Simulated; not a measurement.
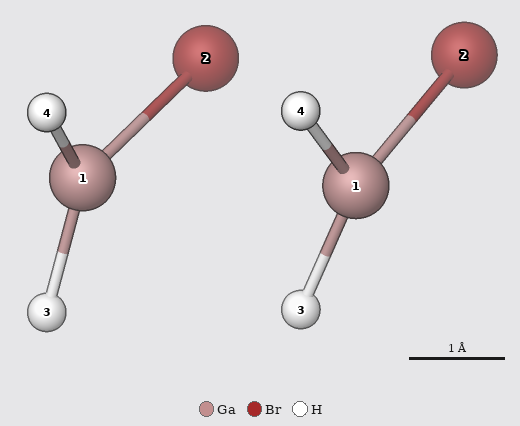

Two geometries of GaH2Br, drawn at one scale. One is the start of a relaxation, the other its converged end. A ball-and-stick model, seen from a free direction.

Computed with RKS PBE0-D4/def2-TZVP. (force threshold 0.005 eV/Å; at most 200 steps)

Which of the two is the end point?

The left one is the relaxed one. Over 4 geometry steps the energy falls by 3.67 kcal/mol. The largest force component goes from 1.3 to 0.00033 eV/Å. The largest move after the best rigid fit is that of Ga1, 0.19 Å. Largest moves by element: Ga 0.19 Å, H 0.07 Å, Br 0.05 Å. Near-neighbour distances that change, for instance: Ga1–Br2 2.363 → 2.294 Å, Ga1–H3 1.563 → 1.557 Å. Bond angles that change, for instance: H3–Ga1–H4 126.8° → 129.3°.

Run time: the PBE0-D4/def2-TZVP relaxation behind this (4 atoms in its input) took 6.5 s of wall time on 4 threads (processor not recorded). The program was a development build.
